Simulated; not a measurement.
# Scatterers in a linear Na chain, part 2 of 5

Aim: how strongly do single defects scatter electrons in this chain?

DFT PBE, plane waves, PAW; relaxation of a chain's period (the session's first sound run).

So far. Step 2 (Relaxation of atoms and period): The cell's length comes to 3.370 Å with no moment.

**3. The perfect wire**

This step: DFT PBE, plane waves, PAW; channels and complex bands of a perfect chain.

At the relaxed period the Bloch states of the perfect chain are found at each energy: those that move forward count the open channels, and those that decay describe how a disturbance dies away inside the wire itself. An energy step of 0.035 eV is under the 0.039 eV that the program asks for its thermal average at 300 K.

input.yaml reads:

```yaml
crystal:
  lattice:
    - [7.5, 0.0, 0.0]
    - [0.0, 7.5, 0.0]
    - [0.0, 0.0, 3.369613449]
  atoms:
    - { symbol: Na, position: [0.5, 0.5, 0.0] }
kpoints:
  mp_grid: { grid: [1, 1, 24] }
scf:
  occupations: { method: fermi_dirac, width: 0.05 }
hamiltonian:
  xc: pbe
output:
  transmission:
    e_range: [-2, 2]
    de: 0.035
    kmesh: [1, 1]
    reduced_basis: true
    leads: [[0, 0]]
```

The run is started by

```
> dft run input.yaml --threads 4 --pin off --max-ram 8192MiB --backend cpu --events-out ev --progress --plain --runs-dir out
```

Numbers of over 12 decimals in the logs are rounded to 6 here.

Log:

```text
[...]
Crystal: 1 atoms, lattice volume = 189.541 Å³
Basis set: ecut = 420 eV, 3715 PW (Γ)
Bands: 9, of which v1, the nominal top of the filled ones, is band 5 counted from 1 (4 counted from 0)
Symmetry: 16 space group operations
[...]
k-points: 13 of 24
[...]
SCF iter   1: F=—  HF=-1485.946003 eV  |F-HF|=—  |Δ(HF+E_count)|=         —  Δρ=9.29e-4  dr2=1.41e-2  ethr=1.77e-3  ⟨swp⟩=5.4  Hψ=729  notcnv=0
[...]
SCF iter   6: F=-1485.946400 eV  HF=-1485.946400 eV  |F-HF|=5.25e-8  |Δ(HF+E_count)|=   1.08e-6  Δρ=2.23e-6  dr2=1.00e-8  ethr=1.11e-9  ⟨swp⟩=4.9  Hψ=488  notcnv=0
SCF 1 converged in 6 iterations: F = -1485.946400 eV  dr2 = 1.00e-8
[...]
transmission: 5 of 30 steps passed
transmission: 10 of 30 steps passed
[...]
transmission: 30 of 30 steps passed
SCF converged after 6 iterations
Free energy (F): -1485.946400 eV
[...]
Internal energy: -1485.940162 eV  (E = F + TS)
E sigma→0 (E₀):  -1485.943281 eV
Entropy (-TS):   -0.006237 eV (-6.237 meV/atom)
Fermi energy:    -2.218510 eV
[...]
--- Band table (eV; the first three rows and the last of 13) ---
[...]
--- Transmission ---
  basis      : 497 plane waves across, 5 finite elements along
  points     : 1, standing for a mesh of 1 x 1
  filling    : by the input's occupations and mesh, since the crystals that have channels conduct as metals do. If one of these is a semiconductor, that mesh has misplaced its level
  energies   : 115 from -2.000000 to 1.990000 eV about the Fermi level, 0.035000 eV apart; the leads are filled to 0.000000 eV, and channels, transmission and decay are at -0.005000 eV
  crystal 0  : Na1, at the sites [0, 0], period 3.3696 Å: whole cells are its period
    offset         : up to 0.0000 Å between an atom of the period and one for which it stands
    filled         : 0.1 meV over the level at which it is neutral
    channels       : 1.000000e0 a spin
    conductance    : 1.3774e14 S/m² at 300 K; may be off by some 0.0 % by where its bands' edges are placed, 0.0 % from the distance to neutral
```

Wall time 6.2 s (4 threads of Intel Xeon Platinum 8259CL at 2.50GHz (Skylake/Cascade Lake), shared host); peak memory 0.46 GiB; 19 s of CPU time.

The column dr2 measures how far the density is from self-consistency, as an energy; F and HF (Harris–Foulkes) agree once it is small.

Numbers from this step:

```yaml
energy_at_zero_smearing: -1485.9433 eV
channels_at_the_energy_nearest_the_fermi_level_one_spin: 1
conductance_of_the_lead_as_this_run_defines_it: 1.0000 G₀
band_gap: 0 eV
```

Open channels of the lead, one spin against energy, zero at the Fermi level:

```csv
energy (eV),"open channels of the lead, one spin"
-0.985,0
-0.495,1
-0.005,1
0.485,1
1.010,1
1.500,1
```

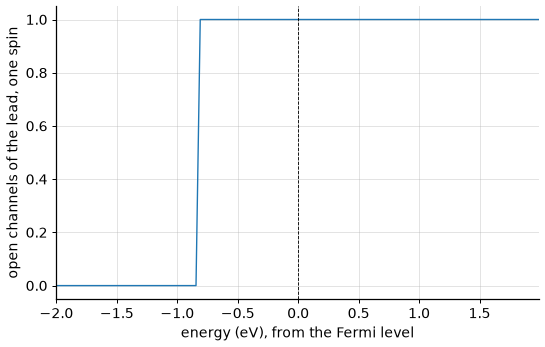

Open channels of the lead, one spin against energy.

The slowest values at each energy, most degenerate partners merged, listed up to 1.5 1/Å. Im kz of the slowest decaying states against energy, zero at the Fermi level:

```csv
energy (eV),decay 1 (Å⁻¹),decay 2 (Å⁻¹),decay 3 (Å⁻¹),decay 4 (Å⁻¹)
-2.000,0.541,1.08,1.11,1.19
-1.510,0.412,1.01,1.06,1.13
-0.985,0.192,0.941,0.992,1.07
-0.495,0.866,0.929,1.01,1.24
-0.005,0.784,0.861,0.941,1.19
0.485,0.693,0.787,0.869,1.13
1.010,0.580,0.698,0.786,1.07
1.500,0.449,0.602,0.700,1.01
```

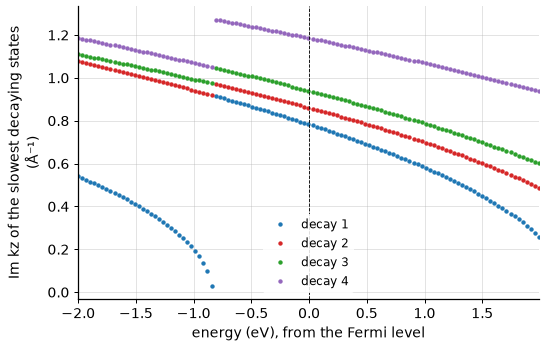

Im kz of the slowest decaying states against energy.

By hand: the program gives 1.3774 × 10^14 S/m² over the cell's cross-section of 56.25 Å² = 5.625 × 10^-19 m², so one cell conducts 7.748 × 10^-5 S. Divided by G0 = 2e²/h = 7.748 × 10^-5 S this is 1.000 G0, a resistance of 12.9 kΩ.

At the computed energy nearest the Fermi level there are 1 channel a spin, and the thermal average gives 1.000 G₀.

**4. Relaxing the junction, 14 atoms, spin collinear, defect CN placed at the side, bridge site**

This step: DFT PBE, plane waves, PAW; relaxation of a junction in a chain, ends held.

System of this step: linear Na chain, CN placed at the side, bridge site. The cell holds 14 atoms: 12 Na, 1 C and 1 N. Cell: a = 7.500 Å, b = 7.500 Å, c = 40.435 Å, α = 90.0°, β = 90.0°, γ = 90.0°. Regions: held atoms, 7 atoms (7 Na); free atoms, 7 atoms (5 Na, 1 C and 1 N). Vacuum lies along a and b. The structure's axis is c.

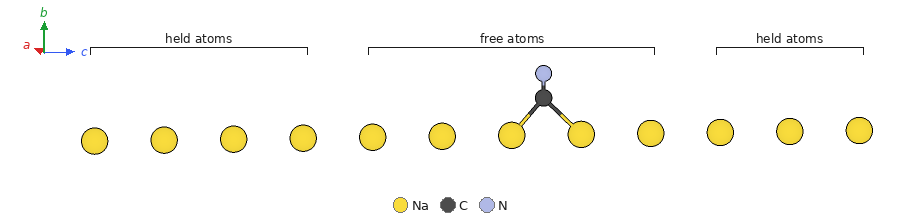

The cell of this step (sodium yellow, carbon dark grey, nitrogen light blue).

7 atoms at the defect are free to relax, while 7 stay where the perfect chain has them, so that the ends still repeat as a lead.

input.yaml reads:

```yaml
crystal:
  lattice:
    - [7.5, 0.0, 0.0]
    - [0.0, 7.5, 0.0]
    - [0.0, 0.0, 40.4353613881]
  atoms:
    - { symbol: Na, position: [0.5, 0.5, 0.0] }
    - { symbol: Na, position: [0.5, 0.5, 0.083333333] }
    - { symbol: Na, position: [0.5, 0.5, 0.166666667] }
    - { symbol: Na, position: [0.5, 0.5, 0.25] }
    - { symbol: Na, position: [0.5, 0.5, 0.333333333] }
    - { symbol: Na, position: [0.5, 0.5, 0.416666667] }
    - { symbol: Na, position: [0.5, 0.5, 0.5] }
    - { symbol: Na, position: [0.5, 0.5, 0.583333333] }
    - { symbol: Na, position: [0.5, 0.5, 0.666666667] }
    - { symbol: Na, position: [0.5, 0.5, 0.75] }
    - { symbol: Na, position: [0.5, 0.5, 0.833333333] }
    - { symbol: Na, position: [0.5, 0.5, 0.916666667] }
    - { symbol: C, position: [0.5, 0.735776479, 0.538179454] }
    - { symbol: "N", position: [0.5, 0.891776479, 0.538179454], spin: 0.3 }
magnetization:
  spin_polarized: true
kpoints:
  mp_grid: { grid: [1, 1, 2] }
scf:
  occupations: { method: fermi_dirac, width: 0.05 }
hamiltonian:
  xc: pbe
relax:
  constraints: [{ sites: [0, 1, 2, 3, 9, 10, 11] }]
  f_tol: 0.03
  max_steps: 40
```

Log:

```text
[...]
Crystal: 14 atoms, lattice volume = 2274.489 Å³
Basis set: ecut = 420 eV, 44495 PW (Γ), exchange–correlation on 108×108×576 points (8 copies of the dense FFT grid, shifted against one another)
Bands: 73, of which v1, the nominal top of the filled ones, is band 59 counted from 1 (58 counted from 0)
Symmetry: 2 space group operations
[...]
k-points: 2
[...]
Starting moments: Σ|m| = 0.3 μB on 1 of 14 sites
[...]
SCF iter   1: F=—  HF=-18470.549832 eV  |F-HF|=—  |Δ(HF+E_count)|=         —  Δρ=1.73e-2 (↑1.73e-2 ↓1.56e-2)  dr2=1.09e2  dr2_m=9.03e-2  M=0.618 μB ∫|m|=0.676 μB  β_m=1.00  ethr=3.10e-3  ⟨swp⟩=14.2  Hψ=1373  notcnv=0  defer=2
[...]
spin=Collinear: LDOS preconditioning applied to the charge; magnetization (m = ρ↑ − ρ↓) channel mixes plain (no charge-response kernel on spin).
SCF iter   2: F=—  HF=-18468.131893 eV  |F-HF|=—  |Δ(HF+E_count)|=    2.42e0  Δρ=1.04e-2 (↑1.04e-2 ↓7.83e-3)  dr2=2.76e1  dr2_m=5.85e-2  M=0.851 μB ∫|m|=0.978 μB  β_m=1.00  ethr=3.10e-3  ⟨swp⟩=2.5  Hψ=429  notcnv=0  defer=14
[...]
SCF iter  27: F=-18465.838866 eV  HF=-18465.838866 eV  |F-HF|=5.73e-8  |Δ(HF+E_count)|=   8.11e-7  Δρ=6.38e-7 (↑6.38e-7 ↓5.62e-7)  dr2=1.23e-8  dr2_m=6.97e-9  M=0.966 μB ∫|m|=3.148 μB  ethr=6.96e-11  ⟨swp⟩=4.0  Hψ=575  notcnv=0
at 4 of the mixer's solves, the last at iteration 19, it left a direction of its history that read negative out of its fit and stepped the other way along it
SCF 1 converged in 27 iterations: F = -18465.838866 eV  dr2 = 1.23e-8
[...]
relax step   1: F+E_penalty+E_count = -18465.83886587 eV  Δ(F+E_penalty+E_count) = +0.000e0 eV  max|allowed force component| = 4.296e-1 eV/Å  Δτ_max = 0.0000 Å  (27 SCF iters, dr2 threshold 2.25e-5 eV, accepted)
[...]
Starting moments: Σ|m| = 0.3 μB on 1 of 14 sites; this step starts from the density that it was given
[...]
SCF iter   1: F=—  HF=-18465.953380 eV  |F-HF|=—  |Δ(HF+E_count)|=         —  Δρ=1.99e-3 (↑1.99e-3 ↓1.96e-3)  dr2=1.79e-1  dr2_m=1.13e-3  M=0.969 μB ∫|m|=3.130 μB  β_m=0.30  ethr=1.40e-4  ⟨swp⟩=3.8  Hψ=1237  notcnv=0  defer=8
[...]
spin=Collinear: Resta preconditioning applied to the charge; magnetization (m = ρ↑ − ρ↓) channel mixes plain (no charge-response kernel on spin).
SCF iter   2: F=—  HF=-18465.928124 eV  |F-HF|=—  |Δ(HF+E_count)|=   2.53e-2  Δρ=1.18e-3 (↑1.18e-3 ↓1.14e-3)  dr2=3.74e-2  dr2_m=6.26e-4  M=0.969 μB ∫|m|=3.126 μB  β_m=0.34  ethr=1.40e-4  ⟨swp⟩=4.8  Hψ=429  notcnv=0  defer=8
[...]
SCF iter  12: F=-18465.926673 eV  HF=-18465.926673 eV  |F-HF|=3.17e-8  |Δ(HF+E_count)|=   2.92e-7  Δρ=8.18e-7 (↑8.18e-7 ↓7.85e-7)  dr2=1.02e-7  dr2_m=9.92e-9  M=0.970 μB ∫|m|=3.135 μB  ethr=1.28e-10  ⟨swp⟩=1.0  Hψ=648  notcnv=0
SCF 2 converged in 12 iterations: F = -18465.926673 eV  dr2 = 1.02e-7
relax step   2: F+E_penalty+E_count = -18465.92667285 eV  Δ(F+E_penalty+E_count) = -8.781e-2 eV  max|allowed force component| = 1.590e-1 eV/Å  Δτ_max = 0.1557 Å  (12 SCF iters, dr2 threshold 1.15e-5 eV, accepted)
SCF iter   1: F=—  HF=-18466.009251 eV  |F-HF|=—  |Δ(HF+E_count)|=         —  Δρ=2.39e-3 (↑2.39e-3 ↓2.32e-3)  dr2=2.58e-1  dr2_m=1.40e-3  M=0.972 μB ∫|m|=3.123 μB  β_m=0.30  ethr=1.85e-3  ⟨swp⟩=6.8  Hψ=749  notcnv=0  defer=8
[...]
SCF iter  14: F=-18465.975488 eV  HF=-18465.975488 eV  |F-HF|=1.37e-7  |Δ(HF+E_count)|=   8.90e-8  Δρ=3.90e-7 (↑3.90e-7 ↓3.27e-7)  dr2=1.73e-7  dr2_m=1.74e-9  M=0.970 μB ∫|m|=3.108 μB  ethr=1.26e-11  ⟨swp⟩=1.2  Hψ=662  notcnv=0
SCF 3 converged in 14 iterations: F = -18465.975488 eV  dr2 = 1.73e-7
relax step   3: F+E_penalty+E_count = -18465.97548827 eV  Δ(F+E_penalty+E_count) = -4.882e-2 eV  max|allowed force component| = 8.474e-2 eV/Å  Δτ_max = 0.1940 Å  (14 SCF iters, dr2 threshold 1.58e-6 eV, accepted)
[... from here on, the SCF cycles and remarks between the steps are left out ...]
relax step   4: F+E_penalty+E_count = -18466.00283180 eV  Δ(F+E_penalty+E_count) = -2.734e-2 eV  max|allowed force component| = 8.511e-2 eV/Å  Δτ_max = 0.1946 Å  (15 SCF iters, dr2 threshold 9.83e-7 eV, accepted)
relax step   5: F+E_penalty+E_count = -18466.03777899 eV  Δ(F+E_penalty+E_count) = -3.495e-2 eV  max|allowed force component| = 1.795e-1 eV/Å  Δτ_max = 0.1981 Å  (14 SCF iters, dr2 threshold 2.06e-6 eV, accepted)
relax step   6: F+E_penalty+E_count = -18466.08806819 eV  Δ(F+E_penalty+E_count) = -5.029e-2 eV  max|allowed force component| = 3.635e-1 eV/Å  Δτ_max = 0.1934 Å  (10 SCF iters, dr2 threshold 3.22e-5 eV, accepted)
relax step   7: F+E_penalty+E_count = -18466.16000459 eV  Δ(F+E_penalty+E_count) = -7.194e-2 eV  max|allowed force component| = 6.285e-1 eV/Å  Δτ_max = 0.1949 Å  (10 SCF iters, dr2 threshold 1.00e-4 eV, accepted)
relax step   8: F+E_penalty+E_count = -18466.25263212 eV  Δ(F+E_penalty+E_count) = -9.263e-2 eV  max|allowed force component| = 7.889e-1 eV/Å  Δτ_max = 0.1991 Å  (11 SCF iters, dr2 threshold 1.00e-4 eV, accepted)
relax step   9: F+E_penalty+E_count = -18466.33238102 eV  Δ(F+E_penalty+E_count) = -7.975e-2 eV  max|allowed force component| = 2.138e0 eV/Å  Δτ_max = 0.1937 Å  (11 SCF iters, dr2 threshold 1.00e-4 eV, accepted)
relax step  10: F+E_penalty+E_count = -18466.44310110 eV  Δ(F+E_penalty+E_count) = -1.107e-1 eV  max|allowed force component| = 8.535e-1 eV/Å  Δτ_max = 0.1948 Å  (11 SCF iters, dr2 threshold 1.00e-4 eV, accepted)
relax step  11: F+E_penalty+E_count = -18466.52930884 eV  Δ(F+E_penalty+E_count) = -8.621e-2 eV  max|allowed force component| = 4.758e-1 eV/Å  Δτ_max = 0.1952 Å  (12 SCF iters, dr2 threshold 1.00e-4 eV, accepted)
relax step  12: F+E_penalty+E_count = -18466.60475348 eV  Δ(F+E_penalty+E_count) = -7.544e-2 eV  max|allowed force component| = 6.947e-1 eV/Å  Δτ_max = 0.1954 Å  (12 SCF iters, dr2 threshold 3.61e-5 eV, accepted)
relax step  13: F+E_penalty+E_count = -18466.67211891 eV  Δ(F+E_penalty+E_count) = -6.737e-2 eV  max|allowed force component| = 1.926e0 eV/Å  Δτ_max = 0.1977 Å  (11 SCF iters, dr2 threshold 1.00e-4 eV, accepted)
relax step  14: F+E_penalty+E_count = -18466.75365379 eV  Δ(F+E_penalty+E_count) = -8.153e-2 eV  max|allowed force component| = 7.328e-1 eV/Å  Δτ_max = 0.2000 Å  (11 SCF iters, dr2 threshold 1.00e-4 eV, accepted)
relax step  15: F+E_penalty+E_count = -18466.79376057 eV  Δ(F+E_penalty+E_count) = -4.011e-2 eV  max|allowed force component| = 4.505e-1 eV/Å  Δτ_max = 0.2000 Å  (11 SCF iters, dr2 threshold 7.78e-5 eV, accepted)
relax step  16: F+E_penalty+E_count = -18466.81926786 eV  Δ(F+E_penalty+E_count) = -2.551e-2 eV  max|allowed force component| = 3.258e-1 eV/Å  Δτ_max = 0.2000 Å  (11 SCF iters, dr2 threshold 2.94e-5 eV, accepted)
relax step  17: F+E_penalty+E_count = -18466.83103265 eV  Δ(F+E_penalty+E_count) = -1.176e-2 eV  max|allowed force component| = 9.448e-1 eV/Å  Δτ_max = 0.1950 Å  (11 SCF iters, dr2 threshold 4.01e-5 eV, accepted)
relax step  18: F+E_penalty+E_count = -18466.84207643 eV  Δ(F+E_penalty+E_count) = -1.104e-2 eV  max|allowed force component| = 5.208e-1 eV/Å  Δτ_max = 0.1948 Å  (10 SCF iters, dr2 threshold 1.00e-4 eV, accepted)
relax step  19: F+E_penalty+E_count = -18466.85042799 eV  Δ(F+E_penalty+E_count) = -8.352e-3 eV  max|allowed force component| = 6.799e-2 eV/Å  Δτ_max = 0.1953 Å  (11 SCF iters, dr2 threshold 8.24e-5 eV, accepted)
relax step  20: F+E_penalty+E_count = -18466.85697290 eV  Δ(F+E_penalty+E_count) = -6.545e-3 eV  max|allowed force component| = 7.274e-2 eV/Å  Δτ_max = 0.1985 Å  (20 SCF iters, accepted)
relax step  21: F+E_penalty+E_count = -18466.86265846 eV  Δ(F+E_penalty+E_count) = -5.686e-3 eV  max|allowed force component| = 6.180e-2 eV/Å  Δτ_max = 0.1931 Å  (19 SCF iters, accepted)
relax step  22: F+E_penalty+E_count = -18466.86814096 eV  Δ(F+E_penalty+E_count) = -5.483e-3 eV  max|allowed force component| = 4.007e-2 eV/Å  Δτ_max = 0.1997 Å  (16 SCF iters, dr2 threshold 2.76e-6 eV, accepted)
relax step  23: F+E_penalty+E_count = -18466.87327507 eV  Δ(F+E_penalty+E_count) = -5.134e-3 eV  max|allowed force component| = 2.546e-2 eV/Å  Δτ_max = 0.1955 Å  (20 SCF iters, accepted)
relax step  24: F+E_penalty+E_count = -18466.87801173 eV  Δ(F+E_penalty+E_count) = -4.737e-3 eV  max|allowed force component| = 1.579e-2 eV/Å  Δτ_max = 0.1950 Å  (20 SCF iters, accepted)
relax step  25: F+E_penalty+E_count = -18466.88201401 eV  Δ(F+E_penalty+E_count) = -4.002e-3 eV  max|allowed force component| = 2.093e-2 eV/Å  Δτ_max = 0.1957 Å  (20 SCF iters, accepted)
[...]
SCF iter  20: F=-18466.885196 eV  HF=-18466.885196 eV  |F-HF|=3.60e-10  |Δ(HF+E_count)|=   5.18e-9  Δρ=5.33e-8 (↑4.63e-8 ↓5.33e-8)  dr2=6.48e-10  dr2_m=3.80e-11  M=0.947 μB ∫|m|=2.504 μB  ethr=1.00e-12  ⟨swp⟩=1.0  Hψ=640  notcnv=0
SCF 26 converged in 20 iterations: F = -18466.885196 eV  dr2 = 6.48e-10
relax step  26: F+E_penalty+E_count = -18466.88519578 eV  Δ(F+E_penalty+E_count) = -3.182e-3 eV  max|allowed force component| = 1.862e-2 eV/Å  Δτ_max = 0.1959 Å  (20 SCF iters, accepted)
NSCF: frozen V_eff on 2 k-points
the band table was solved once a step of the walk had ended and its energy, with any forces and stress, was formed, with the checks that follow a solve (1886 applications of the Hamiltonian). They found nothing against the state; the energy, forces and stress were not computed again (output.eigenvalues in the input reference)
SCF converged after 20 iterations
Magnetization: 0.9472 μB (58.9736 up, 58.0264 down)
Absolute magnetization: 2.5121 μB (∫|ρ↑−ρ↓|, with the PAW one-centre terms)
[...]
Per-site moments (μB) at R_I (Å): [(0.00527008, 1.389966), (0.00976581, 1.389966), (0.00973187, 1.389966), (0.011113, 1.389966), (0.049066, 1.579490), (0.017669, 1.579490), (0.00627866, 0.992073), (0.010584, 0.937098), (0.027432, 1.503447), (0.031349, 1.389966), (0.010182, 1.389966), (0.010577, 1.389966), (0.00152564, 0.483665), (0.00179418, 0.483665)]
Free energy (F): -18466.885196 eV
[...]
Internal energy: -18466.870745 eV  (E = F + TS)
E sigma→0 (E₀):  -18466.877970 eV
Entropy (-TS):   -0.014451 eV (-1.032 meV/atom)
Fermi energy:    -2.006858 eV
[...]
--- Forces (eV/Å), atoms counted from 1 ---
  atom   1  Na     0.00000000    -0.00001421     0.00248793
  atom   2  Na     0.00000000    -0.00022320    -0.00755262
  atom   3  Na     0.00000000     0.00241276     0.01759433
  atom   4  Na     0.00000000     0.00402001     0.12881594
  atom   5  Na     0.00000000    -0.00618113     0.00115282
  atom   6  Na     0.00000000     0.00007804     0.00181367
  atom   7  Na     0.00000000    -0.00459796     0.00043347
  atom   8  Na     0.00000000    -0.00367378     0.00178508
  atom   9  Na     0.00000000     0.00188454    -0.00247833
  atom  10  Na     0.00000000     0.01530443    -0.14247503
  atom  11  Na     0.00000000    -0.00617530    -0.00003470
  atom  12  Na     0.00000000     0.00065920     0.00022971
  atom  13  C      0.00000000    -0.00590124     0.01683236
  atom  14  N      0.00000000     0.00241140    -0.01862406
  max |Σ_I F_I| component: 1.94e-5 eV/Å
--- Band table (eV) ---
  k-point 0 ↑: bands = [... 55 lower, -2.7635, -2.5823, -2.3453, -2.1908, -1.6722, -1.3274, -0.9086, -0.6913, ... 10 higher]
  k-point 1 ↑: bands = [... 55 lower, -2.7656, -2.5780, -2.3539, -2.1830, -1.6777, -1.3212, -0.9122, -0.6894, ... 10 higher]
  k-point 0 ↓: bands = [... 55 lower, -2.7107, -2.5363, -2.3124, -1.8334, -1.6126, -1.2633, -0.8337, -0.6376, ... 10 higher]
  k-point 1 ↓: bands = [... 55 lower, -2.7120, -2.5340, -2.3150, -1.8260, -1.6235, -1.2554, -0.8378, -0.6358, ... 10 higher]
--- Relaxed structure (26 steps of the walk, 26 accepted, 0 SCFs on fresh bases) ---
  F+E_penalty+E_count = -18466.88519578 eV   max|allowed force component| = 1.862e-2 eV/Å
  atoms:
    - { symbol: Na, position: [0.5, 0.5, 0.0] }
    - { symbol: Na, position: [0.5, 0.5, 0.083333333] }
    - { symbol: Na, position: [0.5, 0.5, 0.166666667] }
    - { symbol: Na, position: [0.5, 0.5, 0.25] }
    - { symbol: Na, position: [0.5, 0.579619, 0.345310] }
    - { symbol: Na, position: [0.5, 0.125925, 0.388736] }
    - { symbol: Na, position: [0.5, 0.549200, 0.451511] }
    - { symbol: Na, position: [0.5, 0.499616, 0.595717] }
    - { symbol: Na, position: [0.5, 0.235899, 0.674336] }
    - { symbol: Na, position: [0.5, 0.5, 0.750000] }
    - { symbol: Na, position: [0.5, 0.5, 0.833333] }
    - { symbol: Na, position: [0.5, 0.5, 0.916666667] }
    - { symbol: C, position: [0.5, 0.544627, 0.510983] }
    - { symbol: N, position: [0.5, 0.535565, 0.539932] }
```

Run time: 7.4 min. Hardware: 4 threads; peak memory 3.3 GiB.

(Part 2 of 5 ends here.)

[Logs are printed without paths, hosts, clocks, repeated set-up lines and the standing remarks that a program may print on its own settings, such as how far it seeks lower states.]

[Hosts, paths, dates, database ids (printed as entryN), source tags and the programs' standing remarks are cut or masked in the printed files.]
